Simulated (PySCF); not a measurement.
# C2H8BClS: core binding energies at several levels of theory

Aim: compute the core binding energies of C2H8BClS (`C[S+](C)[BH2-]Cl`) at several levels, and see how far they spread and what each costs.

Programs: PySCF 2.14.0, with density-fitted response routines of our own. Each step states its level of theory. These are calculated values for one molecule in the gas phase, unless marked as measured. Atoms are numbered from 0 throughout.

### Step 1. The starting structure

13 atoms, charge 0, multiplicity 1; geometry from: GFN2-xTB. The atoms were then displaced at random by about 0.01 Å, so the start is not that level's minimum.

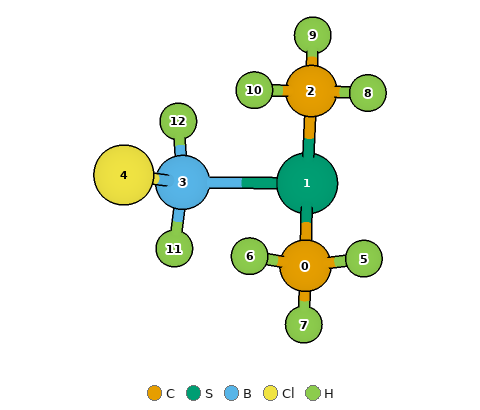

As it starts; carbon amber, sulfur teal, boron blue, chlorine yellow, hydrogen green, atoms numbered; sticks join atoms by distance.

### Step 2. Relaxing the molecule at PBE0-D3(BJ)/def2-SVP

The job: settings as JSON, then the geometry in Å.

```
{"job": {"xc": "PBE0", "basis": "def2-SVP", "d3": "d3bj", "grid": 1, "shake": 0.01, "kind": "geom"}, "charge": 0, "multiplicity": 1}
C     -0.994690    -1.229280    -0.377870
S     -0.253260    -0.194000     0.911480
C     -0.691220     1.449610     0.254130
B      1.714570    -0.308630     0.375110
Cl     1.752430     0.096700    -1.406040
H     -2.083090    -0.988700    -0.411650
H     -0.527050    -0.972450    -1.330170
H     -0.830440    -2.237770    -0.125680
H     -1.752230     1.542030     0.212670
H     -0.286150     2.184560     0.970630
H     -0.207510     1.565740    -0.700870
H      1.972790    -1.438030     0.584740
H      2.191660     0.513330     1.033190
```

Launch:

```
> OMP_NUM_THREADS=1 python probes_run.py task.json out
```

One launch serves the whole session: the jobs run in the order shown.

The program printed:

```text
step   0  E = -963.53782370  max force = 0.040275
step   1  E = -963.54444783  max force = 0.010911
step   2  E = -963.54480062  max force = 0.002358
step   3  E = -963.54486438  max force = 0.000771
step   4  E = -963.54489316  max force = 0.001152
step   5  E = -963.54490839  max force = 0.000704
step   6  E = -963.54491287  max force = 0.000579
step   7  E = -963.54491443  max force = 0.000204
optimisation converged
```

It took 34 s on 1 thread of Arm Neoverse V2, shared host; peak memory 0.5 GiB.

Relaxation path:

| step | energy from step 0 (eV) | largest force component (eV/Å) |
| --- | --- | --- |
| 0 | 0.0000 | 2.0710 |
| 1 | -0.1803 | 0.5611 |
| 2 | -0.1899 | 0.1213 |
| 3 | -0.1916 | 0.0396 |
| 4 | -0.1924 | 0.0592 |
| 5 | -0.1928 | 0.0362 |
| 6 | -0.1929 | 0.0298 |
| 7 | -0.1929 | 0.0105 |

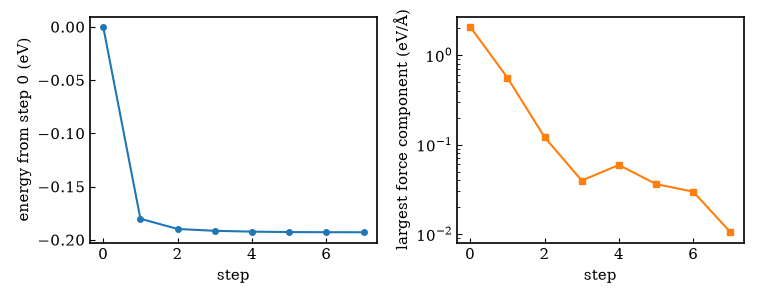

Energy and force, step by step.

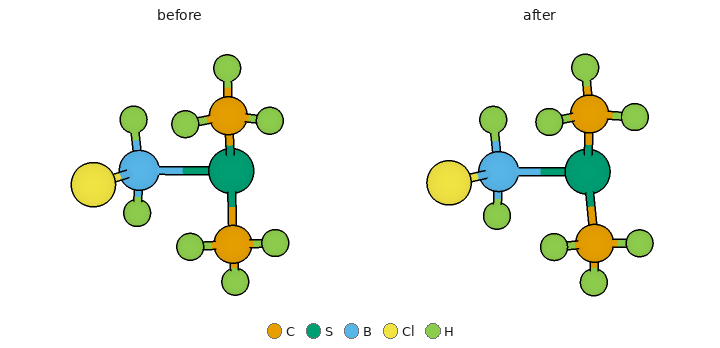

The geometry before (left) and after (right).

Distances of close pairs at the start and the end, largest changes first:

| bond | before (Å) | after (Å) | change (Å) |
| --- | --- | --- | --- |
| S1–B3 | 2.043 | 1.970 | -0.073 |
| B3–H12 | 1.156 | 1.215 | +0.059 |
| C0–H7 | 1.052 | 1.098 | +0.046 |
| B3–H11 | 1.177 | 1.215 | +0.038 |
| C2–H8 | 1.066 | 1.098 | +0.032 |
| S1–C2 | 1.824 | 1.799 | -0.025 |
| C2–H10 | 1.077 | 1.099 | +0.023 |
| B3–Cl4 | 1.827 | 1.849 | +0.022 |

The next job starts from the end point, and lists it.

| at the end point | value |
| --- | --- |
| point group (found at 0.08 Å tolerance) | Cs |
| rotational constants (GHz, main isotopes) | 4.387, 1.932, 1.813 |
| dipole moment (D) | 5.07 |

### Step 3. Core holes by ΔSCF: SCAN, X2C

The job: settings as JSON, then the geometry in Å.

```
{"job": {"kind": "xps"}, "charge": 0, "multiplicity": 1}
C     -1.487544    -1.065302    -1.205969
S     -0.641864    -0.065063     0.027473
C     -1.124411     1.587345    -0.494643
B      1.251609    -0.181380    -0.504669
Cl     1.375543     0.282804    -2.289869
H     -2.570380    -0.899922    -1.133285
H     -1.098199    -0.806525    -2.201009
H     -1.254148    -2.113315    -0.976203
H     -2.216109     1.687887    -0.435327
H     -0.647076     2.290096     0.200791
H     -0.750604     1.761385    -1.513821
H      1.506877    -1.349431    -0.286989
H      1.778285     0.618484     0.243707
```

Level: delta-SCF UKS SCAN, pcX-2 on the ionised atom, pcseg-1 elsewhere, spin-free X2C.

The program printed:

```text
ground state, core basis on atom 0 (C), 149 functions
  cycle   1  E = -966.49087220  |g| = 3.94e-01
  cycle   2  E = -966.47525171  |g| = 4.73e-01
  cycle   3  E = -966.53861488  |g| = 6.37e-02
  cycle   4  E = -966.53975519  |g| = 2.02e-02
  cycle   5  E = -966.53986787  |g| = 7.77e-03
  cycle   6  E = -966.53988619  |g| = 2.08e-03
  cycle   7  E = -966.53988558  |g| = 5.39e-04
  cycle   8  E = -966.53988542  |g| = 1.76e-04
  E(ground) = -966.56402879 Eh
hole in C 1s of atom 0
  cycle   1  E = -955.23689071  |g| = 1.50e+00
  cycle   2  E = -952.98841355  |g| = 2.36e+00
  cycle   3  E = -955.55105241  |g| = 6.16e-01
  cycle   4  E = -955.75620338  |g| = 3.00e-01
  cycle   5  E = -955.80477391  |g| = 9.95e-02
  cycle   6  E = -955.80924680  |g| = 2.23e-02
  cycle   7  E = -955.80953562  |g| = 8.35e-03
  cycle   8  E = -955.80957900  |g| = 4.04e-03
  cycle   9  E = -955.80959271  |g| = 1.74e-03
  cycle  10  E = -955.80959564  |g| = 6.93e-04
  cycle  11  E = -955.80959527  |g| = 2.52e-04
  E(ion) = -955.83425417 Eh   <S^2> = 0.7746   hole on atom = 1.000   binding energy = 291.972 eV
ground state, core basis on atom 1 (S), 160 functions
  cycle   1  E = -966.69316467  |g| = 4.05e-01
  cycle   2  E = -966.69306780  |g| = 4.30e-02
  cycle   3  E = -966.69259399  |g| = 5.84e-02
  cycle   4  E = -966.69351255  |g| = 5.31e-03
  cycle   5  E = -966.69351515  |g| = 1.94e-03
  cycle   6  E = -966.69351678  |g| = 2.26e-04
  E(ground) = -966.70304329 Eh
hole in S 1s of atom 1
  cycle   1  E = -874.38901083  |g| = 5.08e+00
  cycle   2  E = -870.97527194  |g| = 3.29e+00
  cycle   3  E = -867.80879609  |g| = 2.96e+00
  cycle   4  E = -875.52103792  |g| = 3.74e-01
  cycle   5  E = -875.45557183  |g| = 5.00e-01
  cycle   6  E = -875.60541643  |g| = 3.45e-02
  cycle   7  E = -875.60571271  |g| = 2.88e-02
  cycle   8  E = -875.60613404  |g| = 5.35e-03
  cycle   9  E = -875.60614749  |g| = 1.17e-03
  cycle  10  E = -875.60614771  |g| = 4.29e-04
  E(ion) = -875.60741273 Eh   <S^2> = 0.7518   hole on atom = 1.000   binding energy = 2478.838 eV
hole in S 2p of atom 1
  cycle   1  E = -959.94997949  |g| = 1.54e+00
  cycle   2  E = -956.80508833  |g| = 2.56e+00
  cycle   3  E = -960.02974610  |g| = 7.25e-01
  cycle   4  E = -960.38696910  |g| = 1.31e-01
  cycle   5  E = -960.39134115  |g| = 7.90e-02
  cycle   6  E = -960.39437173  |g| = 1.99e-02
  cycle   7  E = -960.39456065  |g| = 8.72e-03
  cycle   8  E = -960.39460351  |g| = 2.08e-03
  cycle   9  E = -960.39460544  |g| = 1.14e-03
  cycle  10  E = -960.39460680  |g| = 6.51e-04
  cycle  11  E = -960.39460812  |g| = 2.38e-04
  E(ion) = -960.41056728 Eh   <S^2> = 0.7535   hole on atom = 1.001   binding energy = 171.227 eV
  2p3/2 = 170.983 eV   2p1/2 = 172.230 eV
ground state, core basis on atom 3 (B), 149 functions
  cycle   1  E = -966.53266628  |g| = 5.97e-02
  cycle   2  E = -966.53202502  |g| = 6.16e-02
  cycle   3  E = -966.53305040  |g| = 1.73e-02
  cycle   4  E = -966.53313864  |g| = 2.75e-03
  cycle   5  E = -966.53314059  |g| = 5.24e-04
  cycle   6  E = -966.53314327  |g| = 1.21e-04
  E(ground) = -966.55890087 Eh
hole in B 1s of atom 3
  cycle   1  E = -958.92728701  |g| = 1.17e+00
  cycle   2  E = -957.80421218  |g| = 1.81e+00
  cycle   3  E = -959.28420886  |g| = 3.46e-01
  cycle   4  E = -959.34136474  |g| = 1.51e-01
  cycle   5  E = -959.35416156  |g| = 3.73e-02
  cycle   6  E = -959.35483476  |g| = 1.53e-02
  cycle   7  E = -959.35497354  |g| = 6.33e-03
  cycle   8  E = -959.35500521  |g| = 2.64e-03
  cycle   9  E = -959.35501052  |g| = 1.45e-03
  cycle  10  E = -959.35501417  |g| = 6.10e-04
  cycle  11  E = -959.35501374  |g| = 2.30e-04
  E(ion) = -959.37889891 Eh   <S^2> = 0.7808   hole on atom = 1.000   binding energy = 195.378 eV
ground state, core basis on atom 4 (Cl), 160 functions
  cycle   1  E = -966.72488366  |g| = 4.87e-01
  cycle   2  E = -966.72496208  |g| = 5.63e-02
  cycle   3  E = -966.72473890  |g| = 5.33e-02
  cycle   4  E = -966.72522785  |g| = 1.23e-02
  cycle   5  E = -966.72526825  |g| = 2.14e-03
  cycle   6  E = -966.72526942  |g| = 3.74e-04
  E(ground) = -966.73261700 Eh
hole in Cl 1s of atom 4
  cycle   1  E = -861.56838164  |g| = 5.47e+00
  cycle   2  E = -862.13376829  |g| = 2.12e+00
  cycle   3  E = -862.61611814  |g| = 6.56e-01
  cycle   4  E = -862.78230688  |g| = 2.22e-01
  cycle   5  E = -862.80679120  |g| = 8.96e-02
  cycle   6  E = -862.81103441  |g| = 2.14e-02
  cycle   7  E = -862.81121916  |g| = 9.31e-03
  cycle   8  E = -862.81126001  |g| = 2.25e-03
  cycle   9  E = -862.81126279  |g| = 6.43e-04
  cycle  10  E = -862.81126359  |g| = 1.73e-04
  E(ion) = -862.82782172 Eh   <S^2> = 0.7520   hole on atom = 1.000   binding energy = 2827.393 eV
hole in Cl 2p of atom 4
  cycle   1  E = -958.70424703  |g| = 1.70e+00
  cycle   2  E = -958.76598668  |g| = 1.21e+00
  cycle   3  E = -959.13935391  |g| = 2.14e-01
  cycle   4  E = -959.15803189  |g| = 1.22e-01
  cycle   5  E = -959.16676917  |g| = 3.31e-02
  cycle   6  E = -959.16733192  |g| = 7.79e-03
  cycle   7  E = -959.16736369  |g| = 2.89e-03
  cycle   8  E = -959.16736760  |g| = 5.17e-04
  cycle   9  E = -959.16736611  |g| = 1.92e-04
  E(ion) = -959.18468598 Eh   <S^2> = 0.7517   hole on atom = 1.001   binding energy = 205.390 eV
  2p3/2 = 204.811 eV   2p1/2 = 206.464 eV
```

Wall time 31 s (1 thread of Arm Neoverse V2, shared host); peak memory 0.55 GiB.

Binding energies by hole, beside the orbital energy of the ground state; the difference holds orbital relaxation and, for a density functional, its self-interaction error:

| hole | stands for | environment | ΔSCF (eV; 2p as the shell's mean) | −ε (eV) | ⟨S²⟩ |
| --- | --- | --- | --- | --- | --- |
| C1s on C0 | C0, C2 | methyl carbon bonded to S | 291.97 | 275.2 | 0.775 |
| S1s on S1 | S1 | sulfur bonded to 2 C, B | 2478.84 | 2416.7 | 0.752 |
| S2p on S1 | S1 | sulfur bonded to 2 C, B | 171.40 | 159.8 | 0.754 |
| B1s on B3 | B3 | boron bonded to Cl, S, 2 H | 195.38 | 180.0 | 0.781 |
| Cl1s on Cl4 | Cl4 | chlorine bonded to B | 2827.39 | 2762.4 | 0.752 |
| Cl2p on Cl4 | Cl4 | chlorine bonded to B | 205.36 | 192.3 | 0.752 |

Each hole run stands for the others of its class of like atoms.

With the spin-orbit splitting: S1 2p3/2 170.98, 2p1/2 172.23 eV; Cl4 2p3/2 204.81, 2p1/2 206.46 eV. The table gives each 2p level as the mean over the whole 2p shell (two parts 2p3/2, one part 2p1/2), which differs a little from the single hole in the log.

### Step 4. Core holes by ΔSCF: B3LYP, X2C

Settings changed since step 3:

```diff
@@ -1,2 +1,2 @@
-{"job": {"kind": "xps"}, "charge": 0, "multiplicity": 1}
+{"job": {"kind": "xps", "xc": "B3LYP"}, "charge": 0, "multiplicity": 1}
 C     -1.487544    -1.065302    -1.205969
```

Level: delta-SCF UKS B3LYP, pcX-2 on the ionised atom, pcseg-1 elsewhere, spin-free X2C.

The program printed:

```text
ground state, core basis on atom 0 (C), 149 functions
  cycle   1  E = -966.54020215  |g| = 3.37e-01
  cycle   2  E = -966.54196316  |g| = 3.48e-01
  cycle   3  E = -966.57725638  |g| = 4.10e-02
  cycle   4  E = -966.57770916  |g| = 1.50e-02
  cycle   5  E = -966.57777206  |g| = 5.11e-03
  cycle   6  E = -966.57778019  |g| = 9.92e-04
  cycle   7  E = -966.57778047  |g| = 2.11e-04
  E(ground) = -966.57765348 Eh
hole in C 1s of atom 0
  cycle   1  E = -955.28070048  |g| = 1.51e+00
  cycle   2  E = -953.94618291  |g| = 2.12e+00
  cycle   3  E = -955.72989874  |g| = 4.27e-01
  cycle   4  E = -955.81785477  |g| = 2.06e-01
  cycle   5  E = -955.84395177  |g| = 5.06e-02
  cycle   6  E = -955.84518765  |g| = 9.73e-03
  cycle   7  E = -955.84524262  |g| = 3.90e-03
  cycle   8  E = -955.84525272  |g| = 1.45e-03
  cycle   9  E = -955.84525420  |g| = 5.30e-04
  cycle  10  E = -955.84525529  |g| = 2.02e-04
  E(ion) = -955.84510969 Eh   <S^2> = 0.7619   hole on atom = 1.000   binding energy = 292.047 eV
ground state, core basis on atom 1 (S), 160 functions
  cycle   1  E = -966.71768718  |g| = 2.23e-01
  cycle   2  E = -966.71776712  |g| = 4.28e-02
  cycle   3  E = -966.71778174  |g| = 3.04e-02
  cycle   4  E = -966.71795830  |g| = 5.51e-03
  cycle   5  E = -966.71796573  |g| = 1.07e-03
  cycle   6  E = -966.71796524  |g| = 1.21e-04
  E(ground) = -966.71778424 Eh
hole in S 1s of atom 1
  cycle   1  E = -874.49289973  |g| = 5.14e+00
  cycle   2  E = -872.65139170  |g| = 2.91e+00
  cycle   3  E = -871.08064056  |g| = 2.44e+00
  cycle   4  E = -875.64316124  |g| = 3.06e-01
  cycle   5  E = -875.62844097  |g| = 3.51e-01
  cycle   6  E = -875.70004112  |g| = 1.94e-02
  cycle   7  E = -875.70018362  |g| = 1.28e-02
  cycle   8  E = -875.70026426  |g| = 2.45e-03
  cycle   9  E = -875.70026701  |g| = 4.55e-04
  E(ion) = -875.70009670 Eh   <S^2> = 0.7516   hole on atom = 1.000   binding energy = 2476.717 eV
hole in S 2p of atom 1
  cycle   1  E = -960.00085864  |g| = 1.53e+00
  cycle   2  E = -958.33384713  |g| = 2.07e+00
  cycle   3  E = -960.19450045  |g| = 5.93e-01
  cycle   4  E = -960.43134444  |g| = 8.87e-02
  cycle   5  E = -960.43366277  |g| = 5.53e-02
  cycle   6  E = -960.43518460  |g| = 1.11e-02
  cycle   7  E = -960.43525505  |g| = 4.02e-03
  cycle   8  E = -960.43526274  |g| = 6.31e-04
  cycle   9  E = -960.43526395  |g| = 2.31e-04
  E(ion) = -960.43508149 Eh   <S^2> = 0.7520   hole on atom = 1.001   binding energy = 170.961 eV
  2p3/2 = 170.655 eV   2p1/2 = 171.883 eV
ground state, core basis on atom 3 (B), 149 functions
  cycle   1  E = -966.57236620  |g| = 3.53e-02
  cycle   2  E = -966.57232530  |g| = 2.10e-02
  cycle   3  E = -966.57240706  |g| = 1.25e-02
  cycle   4  E = -966.57245139  |g| = 8.48e-04
  cycle   5  E = -966.57245303  |g| = 2.39e-04
  E(ground) = -966.57201404 Eh
hole in B 1s of atom 3
  cycle   1  E = -958.94966557  |g| = 1.18e+00
  cycle   2  E = -958.10439266  |g| = 1.68e+00
  cycle   3  E = -959.33524000  |g| = 2.98e-01
  cycle   4  E = -959.37897853  |g| = 1.09e-01
  cycle   5  E = -959.38559277  |g| = 2.50e-02
  cycle   6  E = -959.38592011  |g| = 7.55e-03
  cycle   7  E = -959.38595484  |g| = 1.89e-03
  cycle   8  E = -959.38596062  |g| = 9.64e-04
  cycle   9  E = -959.38596746  |g| = 6.09e-04
  cycle  10  E = -959.38598121  |g| = 1.13e-03
  cycle  11  E = -959.38596747  |g| = 8.00e-04
  cycle  12  E = -959.38596073  |g| = 7.58e-04
  cycle  13  E = -959.38596145  |g| = 8.24e-04
  cycle  14  E = -959.38595889  |g| = 1.08e-03
  cycle  15  E = -959.38595954  |g| = 1.02e-03
  cycle  16  E = -959.38595870  |g| = 1.09e-03
  cycle  17  E = -959.38595857  |g| = 1.17e-03
  cycle  18  E = -959.38595957  |g| = 1.32e-03
  cycle  19  E = -959.38595921  |g| = 1.19e-03
  cycle  20  E = -959.38595994  |g| = 1.05e-03
  cycle  21  E = -959.38596059  |g| = 1.25e-04
  E(ion) = -959.38557114 Eh   <S^2> = 0.7628   hole on atom = 1.000   binding energy = 195.553 eV
ground state, core basis on atom 4 (Cl), 160 functions
  cycle   1  E = -966.76181346  |g| = 2.64e-01
  cycle   2  E = -966.76195961  |g| = 4.13e-02
  cycle   3  E = -966.76198857  |g| = 2.33e-02
  cycle   4  E = -966.76206812  |g| = 4.86e-03
  cycle   5  E = -966.76207410  |g| = 5.47e-04
  cycle   6  E = -966.76207488  |g| = 7.38e-05
  E(ground) = -966.76179558 Eh
hole in Cl 1s of atom 4
  cycle   1  E = -861.69924724  |g| = 5.52e+00
  cycle   2  E = -862.34837634  |g| = 2.07e+00
  cycle   3  E = -862.83793395  |g| = 5.45e-01
  cycle   4  E = -862.93569721  |g| = 1.48e-01
  cycle   5  E = -862.94614689  |g| = 4.14e-02
  cycle   6  E = -862.94714892  |g| = 5.94e-03
  cycle   7  E = -862.94716506  |g| = 2.54e-03
  cycle   8  E = -862.94716780  |g| = 3.28e-04
  E(ion) = -862.94702723 Eh   <S^2> = 0.7511   hole on atom = 1.000   binding energy = 2824.944 eV
hole in Cl 2p of atom 4
  cycle   1  E = -958.76545399  |g| = 1.66e+00
  cycle   2  E = -958.90348651  |g| = 1.15e+00
  cycle   3  E = -959.21909987  |g| = 1.20e-01
  cycle   4  E = -959.22468120  |g| = 6.91e-02
  cycle   5  E = -959.22758101  |g| = 1.54e-02
  cycle   6  E = -959.22770378  |g| = 2.24e-03
  cycle   7  E = -959.22770612  |g| = 6.06e-04
  cycle   8  E = -959.22770642  |g| = 2.02e-04
  E(ion) = -959.22754645 Eh   <S^2> = 0.7519   hole on atom = 1.001   binding energy = 205.017 eV
  2p3/2 = 204.377 eV   2p1/2 = 206.027 eV
```

It took 40 s on 1 thread of Arm Neoverse V2, shared host; peak memory 0.69 GiB.

Binding energies by hole, beside the orbital energy of the ground state; the difference holds orbital relaxation and, for a density functional, its self-interaction error:

| hole | stands for | environment | ΔSCF (eV; 2p as the shell's mean) | −ε (eV) | ⟨S²⟩ |
| --- | --- | --- | --- | --- | --- |
| C1s on C0 | C0, C2 | methyl carbon bonded to S | 292.05 | 278.5 | 0.762 |
| S1s on S1 | S1 | sulfur bonded to 2 C, B | 2476.72 | 2427.0 | 0.752 |
| S2p on S1 | S1 | sulfur bonded to 2 C, B | 171.06 | 162.1 | 0.752 |
| B1s on B3 | B3 | boron bonded to Cl, S, 2 H | 195.55 | 183.7 | 0.763 |
| Cl1s on Cl4 | Cl4 | chlorine bonded to B | 2824.94 | 2770.8 | 0.751 |
| Cl2p on Cl4 | Cl4 | chlorine bonded to B | 204.93 | 195.0 | 0.752 |

Each hole run stands for the others of its class of like atoms.

With the spin-orbit splitting: S1 2p3/2 170.66, 2p1/2 171.88 eV; Cl4 2p3/2 204.38, 2p1/2 206.03 eV. The table gives each 2p level as the mean over the whole 2p shell (two parts 2p3/2, one part 2p1/2), which differs a little from the single hole in the log.

(Part 1 of 4 ends here.)
